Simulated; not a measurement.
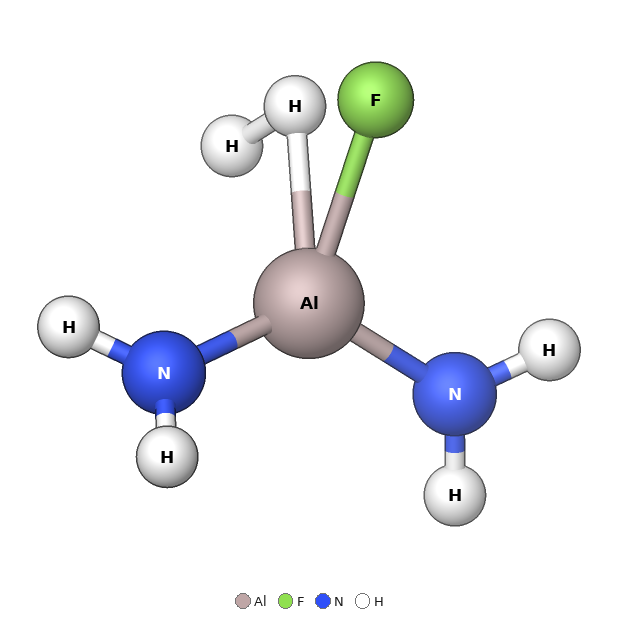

Geometry: start. Method: RKS PBE0-D4/def2-SVP.

What is the dipole moment?

2.58 D.

Time and hardware: the PBE0-D4/def2-SVP run behind this (10 atoms in its input) took 3 min of wall time on 4 threads (processor not recorded). The program was a development build.
